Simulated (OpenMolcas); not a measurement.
Single-point calculation, with input and output: BNH3

The run: single-point calculation of BNH3, multiplicity 2, SMILES [BH]N. Method and program: HF/STO-3G, UHF (OpenMolcas 26.06).

A bond length was changed on purpose from its optimised value.

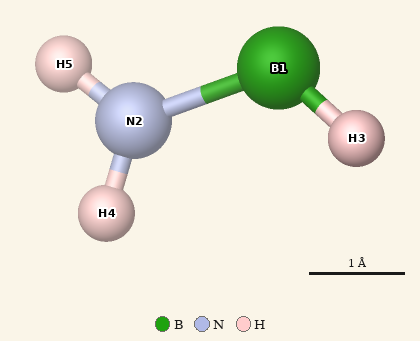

*The input geometry (ball-and-stick view, seen at a tilt; atoms are numbered from 1 in the order of the input).*

Bond lengths as drawn: B–H 1.17 Å, B–N 1.72 Å and H–N 1.01 to 1.02 Å.

**The input**
```
&gateway
baslib=$CurrDir
coord
5
bohr
B      1.74691574    -0.99759020     1.37499307
N     -0.31881569     0.76235331    -0.39801412
H      1.42745754    -3.16193133     1.72232474
H     -1.90233060     0.06816242    -1.23416123
H     -0.12683842     2.62494297    -0.75585266
basis=STO-3G
group=NoSym
&seward
&scf
uhf
spin=2
scramble=0.25
prorbitals=1 1
```

Machine: 1 thread of Arm Neoverse V1, 112 GiB of memory available, shared host.

Launch command:
```bash
export MOLCAS_MEM=1860
pymolcas step1.inp > step1.log
```

**What the program printed**
```
--- Start Module: gateway ---

                                              &GATEWAY

                       available to each process: 1.9 GB of memory, 1 thread

 Basis Set     1 Label: B.STO-3G
 Basis set is read from library:.
 basistype.tbl is not found

 Basis Set     2 Label: N.STO-3G
 Basis set is read from library:.
 basistype.tbl is not found

 Basis Set     3 Label: H.STO-3G
 Basis set is read from library:.
 basistype.tbl is not found

++    Symmetry information:
      ---------------------

                    Character Table for C1

                             E
                    a        1  x, y, xy, Rz, z, xz, Ry, yz, Rx, I
--

++    Basis set information:
      ----------------------

      Basis set label: B.STO-3G.........

      Electronic valence basis set:
      ------------------
      Associated Effective Charge   5.000000 au
      Associated Actual Charge      5.000000 au
      Nuclear Model: Point charge

      Shell  nPrim  nBasis  Cartesian Spherical Contaminant
         s       6       2        X
         p       3       1        X

      Basis set label: N.STO-3G.........

      Electronic valence basis set:
      ------------------
      Associated Effective Charge   7.000000 au
      Associated Actual Charge      7.000000 au
      Nuclear Model: Point charge

      Shell  nPrim  nBasis  Cartesian Spherical Contaminant
         s       6       2        X
         p       3       1        X

      Basis set label: H.STO-3G.........

      Electronic valence basis set:
      ------------------
      Associated Effective Charge   1.000000 au
      Associated Actual Charge      1.000000 au
      Nuclear Model: Point charge

      Shell  nPrim  nBasis  Cartesian Spherical Contaminant
         s       3       1        X
--

++    Molecular structure info:
      -------------------------

                    ************************************************
                    **** Cartesian Coordinates / bohr, angstrom ****
                    ************************************************

     Center  Label                x              y              z                     x              y              z
        1      B1               1.746916      -0.997590       1.374993              0.924428      -0.527902       0.727615
        2      N2              -0.318816       0.762353      -0.398014             -0.168710       0.403420      -0.210620
        3      H3               1.427458      -3.161931       1.722325              0.755378      -1.673222       0.911415
        4      H4              -1.902331       0.068162      -1.234161             -1.006670       0.036070      -0.653090
        5      H5              -0.126838       2.624943      -0.755853             -0.067120       1.389060      -0.399980

                    ***************************************
                    *    InterNuclear Distances / bohr    *
                    ***************************************

               1 B1            2 N2            3 H3            4 H4            5 H5
    1 B1       0.000000
    2 N2       3.241636        0.000000
    3 H3       2.215190        4.790127        0.000000
    4 H4       4.610912        1.920563        5.501073        0.000000
    5 H5       4.601544        1.906343        6.484220        3.149330        0.000000

                    *******************************************
                    *    InterNuclear Distances / angstrom    *
                    *******************************************

               1 B1            2 N2            3 H3            4 H4            5 H5
    1 B1       0.000000
    2 N2       1.715400        0.000000
    3 H3       1.172228        2.534826        0.000000
    4 H4       2.439990        1.016318        2.911042        0.000000
    5 H5       2.435032        1.008793        3.431302        1.666554        0.000000

                    **************************************
                    *    Valence Bond Angles / degree    *
                    **************************************
                          Atom centers                 Phi
                      4 H4       2 N2       5 H5       110.76
--

            Nuclear Potential Energy             24.65672388 au

--- Stop Module: gateway /rc=_RC_ALL_IS_WELL_ ---

--- Start Module: seward ---

                                              &SEWARD

                       available to each process: 1.9 GB of memory, 1 thread

               SEWARD will generate:
                  Multipole Moment integrals up to order  2
                  Kinetic Energy integrals
                  Nuclear Attraction integrals (point charge)
                  One-Electron Hamiltonian integrals
                  Velocity integrals
                  Orbital angular momentum around (  0.5051  -0.0278   0.3315 )
                  Velocity quadrupole around (  0.5051  -0.0278   0.3315 )
                  Two-Electron Repulsion integrals

                   Integrals are discarded if absolute value <: 1.00E-14
                   Integral cutoff threshold is set to       <: 1.00E-16

            Nuclear Potential Energy             24.65672388 au

      Basis set specifications :
      Symmetry species         a
      Basis functions           13

--- Stop Module: seward /rc=_RC_ALL_IS_WELL_ ---

--- Start Module: scf ---

                                                &SCF

                       available to each process: 1.9 GB of memory, 1 thread

++    Input section:
      --------------

      Header of the integral files:

      Cartesian coordinates in angstrom:
      -----------------------------------------------------
      No.  Label        X            Y            Z
      -----------------------------------------------------
       1   B1         0.92442800  -0.52790200   0.72761500
       2   N2        -0.16871000   0.40342000  -0.21062000
       3   H3         0.75537800  -1.67322200   0.91141500
       4   H4        -1.00667000   0.03607000  -0.65309000
       5   H5        -0.06712000   1.38906000  -0.39998000
      -----------------------------------------------------
      Nuclear repulsion energy =   24.65672388
--

++    Orbital specifications:
      -----------------------

      Symmetry species               1
                                     a
      Frozen orbitals                0
      Occupied orbitals alpha        8
      Occupied orbitals beta         7
      Secondary orbitals alpha       5
      Secondary orbitals beta        6
      Deleted orbitals               0
      Total number of orbitals      13
      Number of basis functions     13
--

      Molecular charge                           0.000

++    Optimization specifications:
      ----------------------------

      SCF Algorithm: Conventional USCF
      D(i)-D(i-1) density differences are used
      Number of density matrices in core                 5
      Maximum number of NDDO SCF iterations            400
      Maximum number of HF SCF iterations              400
      Threshold for SCF energy change             1.00E-09
      Threshold for density matrix                1.00E-04
      Threshold for Fock matrix                   1.50E-04
      Threshold for linear dependence             1.00E-09
      Threshold at which DIIS is turned on        1.50E-01
      Maximum depth in the DIIS procedure                5
      Maximum depth in the BFGS Hessian update          30
      Threshold at which QNR/C2DIIS is turned on  7.50E-02
      Threshold for Norm(delta) (QNR/C2DIIS)      1.00E-03
      All orbitals punched on: UHFORB
--

      Input vectors read from INPORB
      Orbital file label: *Guess orbitals
      Start orbitals are scrambled in order to introduce symmetry breaking

++ Convergence information
                               UHF SCF        iterations: Energy and convergence statistics

Iter     Tot. SCF        One-elec.       Two-elec.     Energy      Max Dij or  Max Fij      DNorm      TNorm      AccCon     Time
         Energy          Energy          Energy        Change      Delta Norm                                                in Sec.
   1   -79.606613315  -158.372440969    54.109103778   0.00E+00    6.76E-01*   1.35E-01*    5.34E+00   2.63E+01   None         0.
   2   -78.860758680  -154.663955838    51.146473282   7.46E-01*   3.21E-01*   2.76E-01*    4.07E+00   2.56E+01   EDIIS        0.
   3   -79.714470711  -156.988925916    52.617731330  -8.54E-01*   1.42E-01*   5.24E-02*    1.11E+00   2.59E+01   EDIIS        0.
   4   -79.728065790  -157.560755264    53.175965597  -1.36E-02*   6.09E-02*   1.39E-02*    3.95E-01   2.61E+01   c2DIIS       0.
   5   -79.730410705  -157.387188184    53.000053603  -2.34E-03*   4.31E-02*   9.20E-03*    1.37E-01   2.60E+01   QNRc2DIIS    0.
   6   -79.730891676  -157.414193377    53.026577826  -4.81E-04*   5.78E-02*   4.49E-03*    6.55E-02   2.60E+01   QNRc2DIIS    0.
   7   -79.731137421  -157.402074145    53.014212848  -2.46E-04*   7.99E-03*   1.45E-03*    8.98E-02   2.60E+01   QNRc2DIIS    0.
   8   -79.731158702  -157.405836410    53.017953832  -2.13E-05*   1.77E-02*   1.03E-03*    1.27E-02   2.60E+01   QNRc2DIIS    0.
   9   -79.731180976  -157.405611908    53.017707057  -2.23E-05*   2.38E-03*   2.73E-04*    2.75E-02   2.60E+01   QNRc2DIIS    0.
  10   -79.731181945  -157.405251738    53.017345918  -9.69E-07*   3.39E-03*   2.01E-04*    3.59E-03   2.60E+01   QNRc2DIIS    0.
  11   -79.731182711  -157.404958266    53.017051678  -7.67E-07*   5.41E-04    7.98E-05     5.22E-03   2.60E+01   QNRc2DIIS    0.
  12   -79.731182756  -157.404933198    53.017026566  -4.47E-08*   9.52E-04    5.38E-05     8.19E-04   2.60E+01   QNRc2DIIS    0.
  13   -79.731182803  -157.404967804    53.017061126  -4.64E-08*   2.20E-04    9.32E-06     1.46E-03   2.60E+01   QNRc2DIIS    0.
  14   -79.731182805  -157.404971846    53.017065164  -2.85E-09*   2.78E-05    3.52E-06     3.22E-04   2.60E+01   QNRc2DIIS    0.
  15   -79.731182806  -157.404972055    53.017065373  -1.82E-10    4.13E-05    2.43E-06     4.32E-05   2.60E+01   QNRc2DIIS    0.

       Convergence after  15 Iterations
--

 *****************************************************************************************************************************
 *                                             SCF/KS-DFT Program, Final results                                             *
 *                                                       Final Results                                                       *
 *****************************************************************************************************************************

::    Total SCF energy                                -79.7311828056
      One-electron energy                            -157.4049720545
      Two-electron energy                              53.0170653730
      Nuclear repulsion energy                         24.6567238760
      Kinetic energy (interpolated)                    79.5422590018
      Virial theorem                                    1.0023751375
      Total spin, S(S+1)                                0.7565381763
      Total spin, S                                     0.5032637621
      Max non-diagonal density matrix element           0.0000198103
      Max non-diagonal Fock matrix element              0.0000041025

      All orbitals with orbital energies smaller than  E(LUMO)+0.5 are printed

++    Molecular orbitals:
      -------------------

      Title: UHF orbitals (alpha)

      Molecular orbitals for symmetry species 1: a

          Orbital            1         2         3         4         5         6         7         8         9        10
          Energy          -15.2503   -7.4009   -1.0108   -0.6207   -0.5558   -0.4521   -0.3040   -0.2881    0.2567    0.4937
          Occ. No.          1.0000    1.0000    1.0000    1.0000    1.0000    1.0000    1.0000    1.0000    0.0000    0.0000

          Orbital           11        12
          Energy            0.7081    0.7536
          Occ. No.          0.0000    0.0000

--

      All orbitals with orbital energies smaller than  E(LUMO)+0.5 are printed

++    Molecular orbitals:
      -------------------

      Title: UHF orbitals (beta)

      Molecular orbitals for symmetry species 1: a

          Orbital            1         2         3         4         5         6         7         8         9        10
          Energy          -15.2520   -7.3675   -1.0135   -0.5747   -0.5431   -0.4349   -0.3024    0.2921    0.3194    0.5250
          Occ. No.          1.0000    1.0000    1.0000    1.0000    1.0000    1.0000    1.0000    0.0000    0.0000    0.0000

          Orbital           11        12
          Energy            0.7241    0.7667
          Occ. No.          0.0000    0.0000

--

++    Molecular charges:
      ------------------

      Mulliken charges per centre and basis function type
      ---------------------------------------------------

                            B1                      N2                      H3                      H4                      H5
                     alpha        beta       alpha        beta       alpha        beta       alpha        beta       alpha        beta
      1s           1.7108      1.3994      1.7415      1.7505      0.5377      0.5342      0.4354      0.4142      0.4240      0.4232
      2px          0.4799      0.0726      0.6367      0.6577      0.0000      0.0000      0.0000      0.0000      0.0000      0.0000
      2pz          0.2144      0.0954      0.7916      0.8218      0.0000      0.0000      0.0000      0.0000      0.0000      0.0000
      2py          0.4815      0.2772      0.5464      0.5538      0.0000      0.0000      0.0000      0.0000      0.0000      0.0000
      Total        2.8867      1.8446      3.7162      3.7839      0.5377      0.5342      0.4354      0.4142      0.4240      0.4232
      Total              4.7313                  7.5001                  1.0719                  0.8496                  0.8471

      Charge            0.2687                 -0.5001                 -0.0719                  0.1504                  0.1529

      Total electronic charge=   15.000000

      Total            charge=   -0.000000
--

++    Molecular orbitals:
      -------------------

      Title: Natural orbitals

      Molecular orbitals for symmetry species 1: a

          Orbital            1         2         3         4         5         6         7         8         9        10
          Energy          -15.2486   -7.3743   -0.8731   -0.6578   -0.6017   -0.4730   -0.2945   -0.0127    0.2873    0.6116
          Occ. No.          2.0000    2.0000    2.0000    2.0000    1.9999    1.9994    1.9975    1.0000    0.0025    0.0006

          Orbital           11        12        13
          Energy            0.7332    0.7147    0.7634
          Occ. No.          0.0001    0.0000    0.0000

--

++    Molecular properties:
      ---------------------

      Charge (e):
                      =   -0.0000
      Dipole Moment (debye):
      Origin of the operator (angstrom)=    0.2673   -0.0147    0.1754
                   X= -1.9011E-02               Y=  2.5739E-01               Z= -8.0585E-02           Total=  2.7038E-01
      Quadrupole Moment (debye*angstrom):
      Origin of the operator (angstrom)=    0.2673   -0.0147    0.1754
                  XX= -1.0901E+01              XY= -3.7243E-02              XZ=  5.7536E-01              YY= -1.1367E+01
                  YZ= -1.3612E-01              ZZ= -1.1377E+01
      In traceless form (debye*angstrom)
                  XX=  4.7167E-01              XY= -5.5864E-02              XZ=  8.6305E-01              YY= -2.2850E-01
                  YZ= -2.0418E-01              ZZ= -2.4317E-01
--

--- Stop Module: scf /rc=_RC_ALL_IS_WELL_ ---

.##################.
.# Happy landing! #.
.##################.

    Timing: Wall=1.64 User=1.18 System=0.42
```

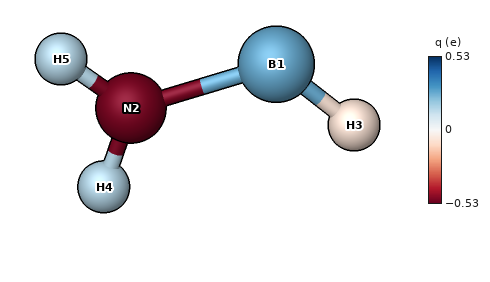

*Mulliken charges, as the colour of each atom (ball-and-stick view, seen at a tilt; atoms are numbered from 1 in the order of the input).*

By element: B +0.27, N −0.50 and H −0.07 to +0.15 e.

**Key numbers**

```tsv
quantity	value
outcome	converged
total energy	−79.731183 hartree
basis functions	13
⟨S²⟩	0.757
dipole moment	0.27 debye
wall time	1.9 s
peak memory	0.37 GiB
```
